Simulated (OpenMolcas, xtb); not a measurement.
## A ladder of methods for C2H4AlCl (SMILES C=[CH][AlH][Cl])

C2H4AlCl: 8 atoms, total charge 0, spin state singlet. As SMILES, `C=[CH][AlH][Cl]`. Geometry: relaxed at PBE0-D4/def2-TZVP. This is one conformer, not always the lowest.

Quantity: the HOMO–LUMO gap, in eV. The values are calculated.

| level | kind | program | value (eV) |
| --- | --- | --- | --- |
| GFN1-xTB | semi-empirical | xtb | 4.44 |
| HF/def2-SVP | Hartree–Fock | OpenMolcas | 12.06 |
| SVWN5/def2-SVP | LDA | OpenMolcas | 4.31 |
| PBE/def2-SVP | GGA | OpenMolcas | 4.48 |
| r2SCAN/def2-SVP | meta-GGA | OpenMolcas | 5.01 |
| M06-2X/def2-SVP | hybrid meta-GGA | OpenMolcas | 8.51 |
| PBE0/def2-SVP | global hybrid | OpenMolcas | 6.64 |
| B2PLYP/def2-SVP | double hybrid | OpenMolcas | 8.66 |

The values span 4.31 to 12.06 eV. Orbital gaps aren't excitation energies, and those of double hybrids come from the SCF part alone; they tend to grow with the share of exact exchange.

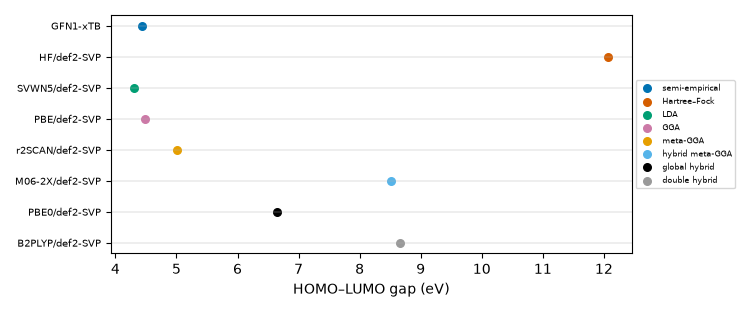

The values of the table, level by level.

Wall-clock times with 8 atoms in the input: OpenMolcas (7 runs), 9.6 to 47 s each on one thread of Intel Xeon Platinum 8259CL (Skylake/Cascade Lake). The times give a sense of scale. The hosts were shared with other jobs.
